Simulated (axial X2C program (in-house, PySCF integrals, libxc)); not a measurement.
# Run report: SgP⁻, relativistic diatomic calculation

SgP⁻, single determinant with Ω = 1. Level asked for: PBE0, two-component X2C with atomic mean-field Coulomb and Gaunt terms, Sg dyall-acv3z, P dyall-av3z (cores contracted) (axial X2C program (in-house, PySCF integrals, libxc)).

**Input**
```
{"zs": [106, 15], "q": -1, "bas": ["dyall-acv3z", "dyall-av3z"], "levels": ["PBE0", "HF", "BLYP"], "cc": true, "r0": 2.3, "thr": -1.0, "nmax": 90, "npts": 10, "nst": 2, "ntry": 6}
```

The line is the task of a batch: nuclear charges, charge, bases, the levels to run, a first guess of the distance and further settings. This report covers PBE0 with spin-orbit coupling. The log is that of the reference distance 2.199 Å.

Hardware: 1 thread of Arm Neoverse V1, 24 GiB of memory available, shared host.

Launched within a batch (the task file carries these settings):
```bash
python <driver script> task.json out
```

**Output**
```
two-component X2C + atomic mean field  PBE0
basis functions 293  fitting functions 1325  grid points 5078
iter        total energy     max residual
   1     -41006.460891438     3.69e+01
   2     -41008.715754407     5.58e+00
   3     -41008.809756497     2.33e+00
   4     -41008.882526308     1.64e+00
   5     -41008.906867089     3.29e-01
   6     -41008.920108743     2.39e-01
   7     -41008.922644482     2.58e-01
   8     -41008.923879832     3.04e-02
   9     -41008.923898875     1.16e-02
  10     -41008.923927264     6.09e-03
  11     -41008.923932199     4.13e-03
  12     -41008.923936658     1.24e-03
  13     -41008.923938694     1.10e-03
  14     -41008.923939711     7.97e-04
  15     -41008.923940417     6.77e-04
  16     -41008.923940759     7.81e-04
  17     -41008.923940939     4.34e-04
  18     -41008.923941017     1.75e-04
  19     -41008.923941043     1.23e-04
  20     -41008.923941051     1.13e-04
  21     -41008.923941052     5.34e-05
  22     -41008.923941052     2.00e-05
  23     -41008.923941052     8.82e-06
converged
one-electron -56064.37424508  Coulomb 15390.32578763  exact exchange -163.31400981  xc functional -503.16760504  nuclear repulsion 382.62472277  atomic mean-field constant -51.01859152
```

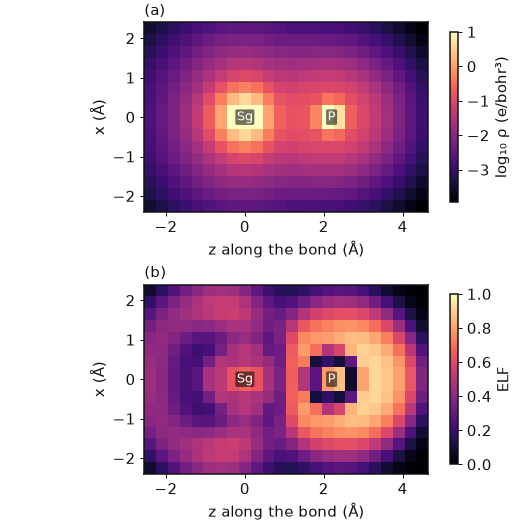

*(a) electron density on a logarithmic scale; (b) electron localisation function, in a plane that holds the axis, at 2.20 Å, on points 0.3 Å apart (one half computed, the other mirrored); the structure near the nuclei is finer than these points.*

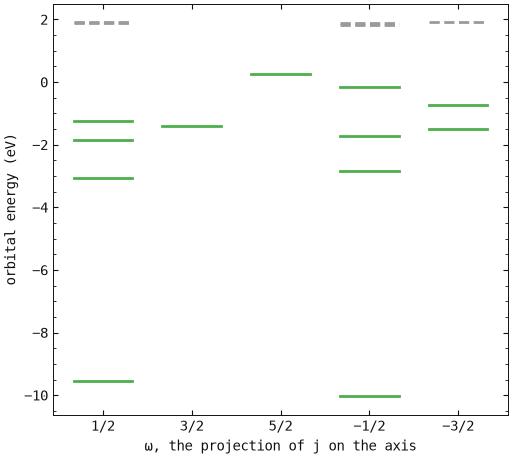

*Orbital energies near the frontier at 2.20 Å, filled (solid) and empty (dashed).*

The highest filled spinor (5/2; 95 % Sg d, 2 % P d) lies at 0.26 eV, the lowest empty one (−1/2; 96 % Sg p, 2 % Sg s) at 1.81 eV. A filled level above zero is held only by the finite basis .

**What the run reported**

```
   quantity                                        value
    outcome  not converged in a step after the SCF shown
  wall time                                        5.4 s
peak memory                                     0.84 GiB
```

**What went wrong**

The SCF whose log is shown converged, but a later step did not. The run therefore gave no full result.
